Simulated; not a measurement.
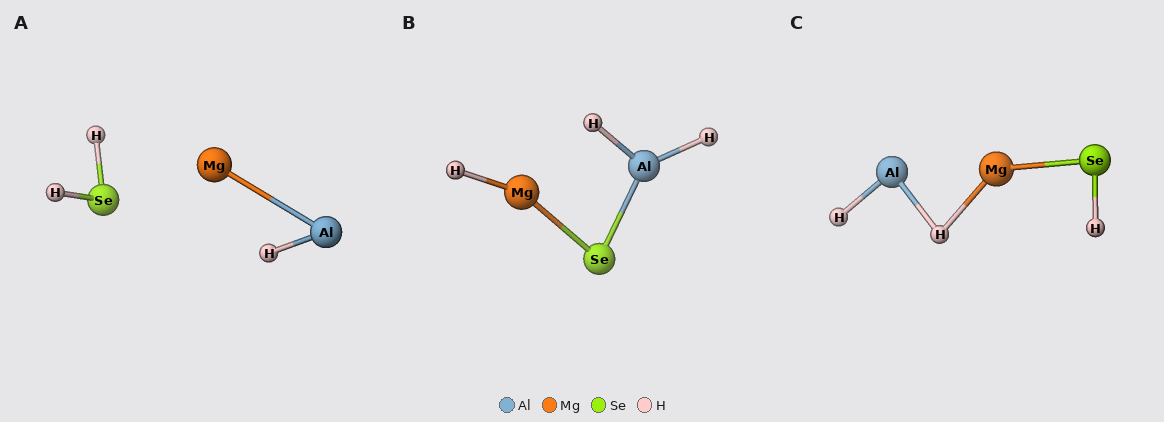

3 stationary structures of one formula. Geometries: PBE-D4/def2-SVP. Electronic energies: PBE-D4/def2-SVP, without zero-point energy. No frequency run is at hand to confirm each as a minimum.

### Which is lowest in energy, and by how much?

B is lowest (Cs); C lies 1.813 eV above it, A lies 3.250 eV above it.

Time and hardware: 3 timed runs behind this (inputs of 6 atoms) needed 32 to 40 s of wall time each, on 2 threads of Arm Neoverse V2. The hosts were shared, and the program was a development build.
